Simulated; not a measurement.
# States layer by layer in 2H-TaSe₂ bilayer, 3R (AB)

The density of states of 2H-TaSe₂ bilayer, 3R (AB), projected onto the atoms of each layer (PBE-D4, 18 × 18 k-points in the plane). Symbols along the top name the layers, the dashed line is the Fermi level. The brightest or darkest 1 % of values share one colour.

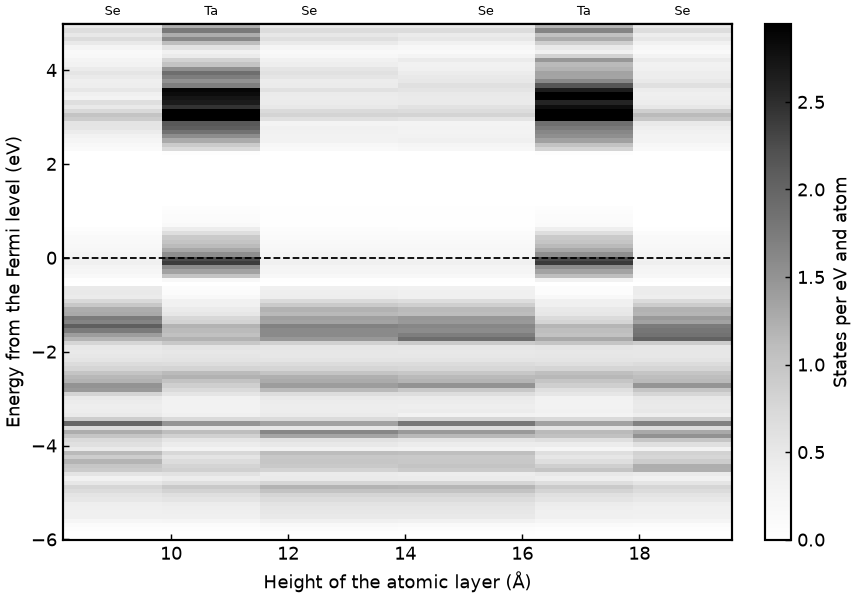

Within 1 eV of the Fermi level the Ta layers at 10.7 and 17.1 Å have the most states, 0.77 per eV and atom, and the Se layers at 12.4 and 15.4 Å the fewest, 0.20. Spin–orbit coupling is left out.

Unless a measurement is named, the values are calculated.

Run time: 29 s on 4 threads of Intel Xeon Platinum 8488C (Sapphire Rapids), shared host (SCF, bands and DOS, PBE-D4, TaSe2, 6 atoms, k-mesh 18×18×1, cutoff 420 eV).
